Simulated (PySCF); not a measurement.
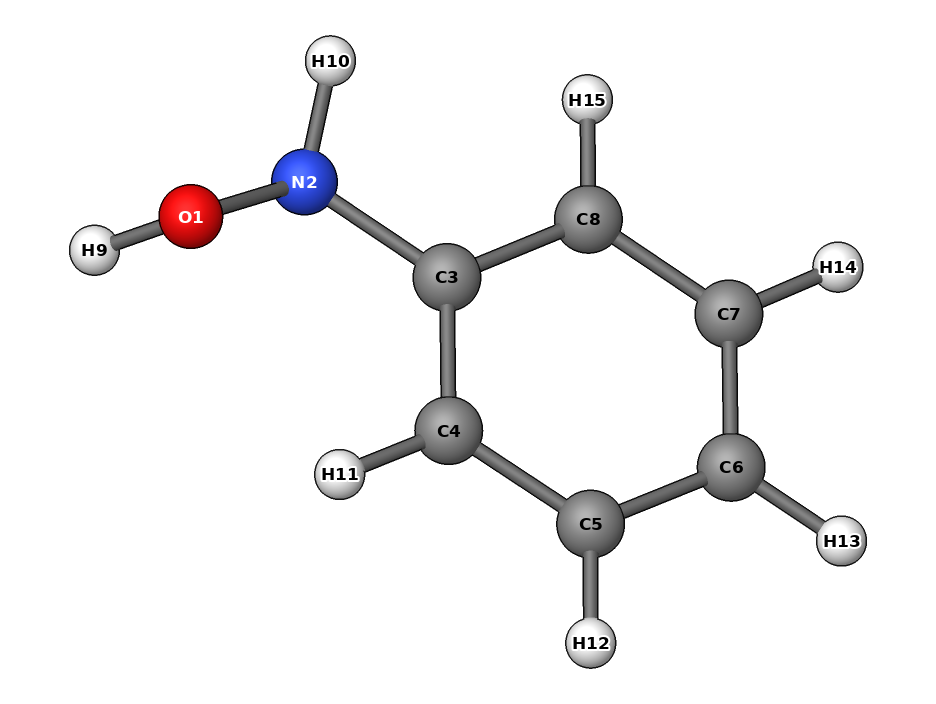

The questions are on isotropic NMR shieldings of the H atoms. The computed structure is the end point of a PBE0-D3(BJ)/def2-TZVP optimisation. No frequency run is at hand to confirm it as a minimum. Properties computed with GIAO WP04/pcSseg-2 NMR shielding, non-relativistic, IEF-PCM chloroform (PySCF 2.14.0).

List the isotropic NMR shieldings of the H atoms.

```
atom  σ (ppm)
  H9    26.87
 H10    24.97
 H11    24.55
 H12    24.47
 H13    24.89
 H14    24.58
 H15    25.15
```

Timing: the WP04/pcSseg-2 NMR shielding run behind this (15 atoms in its input) needed 39 s on 2 threads of Intel Xeon 6975P-C, with a peak memory of 2.4 GiB. The host was shared with other jobs.
